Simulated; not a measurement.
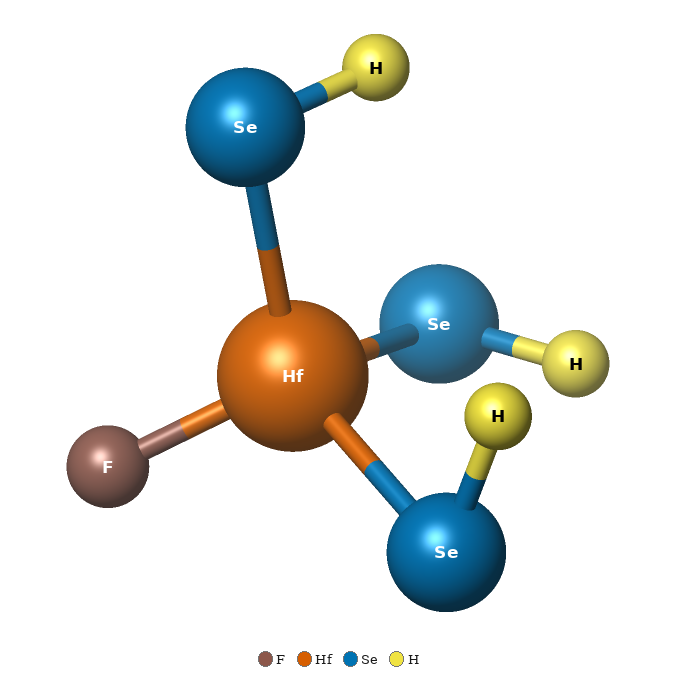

Starting geometry of the run.

Input file:

```yaml
crystal:
  periodic: [false, false, false]
  atoms:
    - {symbol: F, position_ang: [-0.822615, -2.567425, -0.061450]}
    - {symbol: Hf, position_ang: [-0.239990, -0.779419, -0.023613]}
    - {symbol: Se, position_ang: [-0.848818, 0.366255, -2.239361]}
    - {symbol: Se, position_ang: [-1.381027, 0.452601, 1.918853]}
    - {symbol: Se, position_ang: [2.306295, -0.715158, 0.301231]}
    - {symbol: H, position_ang: [0.432628, 1.084703, -2.122488]}
    - {symbol: H, position_ang: [-1.438981, 1.626233, 1.029416]}
    - {symbol: H, position_ang: [2.084607, 0.475010, 1.141610]}
basis:
  gaussian: {orbitals: def2-SVP}
hamiltonian: {xc: {name: BLYP}, dispersion: d3bj}
md: {timestep: 1 fs, n_steps: 20, ensemble: nve, temperature: 500, initial_velocities: maxwell_boltzmann, seed: 871}
```

It was started with:

```sh
dft run in.yaml --threads 2 --pin off --events-out ev --progress --plain --max-ram 32768MiB --backend cpu
```

Result (its end):

```
mean field -200103.31774872 eV, -7353.6612923651 hartree, gradient 1.2e-5 eV, S^2 0.000000; 1 other end points of the search recorded, 0 dependent functions left out
the calculation of the forces begins
reference -200103.31817196 eV, -7353.6613079191 hartree; 63, 63 occupied and 94, 94 virtual orbitals, 1674 factors
md step    20: t =    20.00 fs  T =   457.5 K  F+E_penalty+E_count = -200103.95173074 eV  E_kin = 0.354788 eV  conserved = -200103.59694274 eV  (53 SCF iters, 3 dispersion substeps)
Total energy: -200103.95215399 eV, -7353.6846063287 hartree
Atom 0 at    -0.656142    -2.663421    -0.067763 Å, force    -0.106698    -0.084160     0.016234 eV/Å
Atom 1 at    -0.273578    -0.788773    -0.020878 Å, force     0.254449    -0.130152    -0.253879 eV/Å
Atom 2 at    -0.845047     0.396929    -2.277930 Å, force     0.296953     0.083267     0.085607 eV/Å
Atom 3 at    -1.329106     0.465693     1.931371 Å, force    -0.250048     0.196462     0.121633 eV/Å
Atom 4 at     2.283729    -0.709097     0.327697 Å, force     0.275761     0.291765     0.190327 eV/Å
Atom 5 at     0.594530     0.851509    -2.181138 Å, force    -0.323013    -0.066001    -0.039936 eV/Å
Atom 6 at    -1.635994     1.313216     0.722220 Å, force     0.001418     0.044673     0.121477 eV/Å
Atom 7 at     2.334198     0.583207     1.109526 Å, force    -0.148822    -0.335855    -0.241464 eV/Å
Dipole moment:     0.045136     0.275265     0.057206 e Å
```

Self-consistency was reached.

The run behind this (8 atoms in its input) took 94 s (wall time) on 2 threads of AMD EPYC 7R13. The host was shared with other jobs. The program was a development build.
